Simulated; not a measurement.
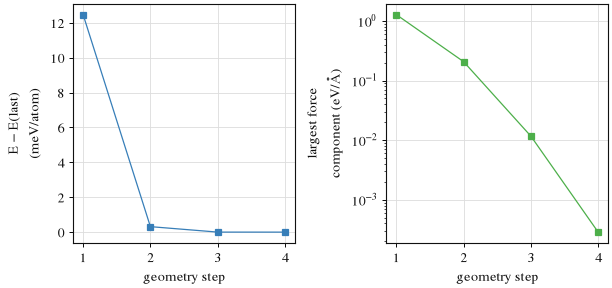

History of a geometry optimisation. The run: TiCl4 (5 atoms in the cell), by DFT PBE+D3(BJ), scalar-relativistic, plane waves, PAW; cutoff 420 eV, 1×1×1 k-mesh, Gaussian smearing of 0.005 eV. Only the atoms move.

The optimisation met its thresholds at geometry 4, counting the start as the first. The energy fell by about 12 meV/atom from the first step to the last. The largest force component goes from about 1.3 eV/Å at the start to 2.9 × 10⁻⁴ eV/Å at the end.

The PBE+D3(BJ) relaxation behind this (5 atoms in its input) took 28 s (wall time) on 4 threads (processor not recorded). The program was a development build.
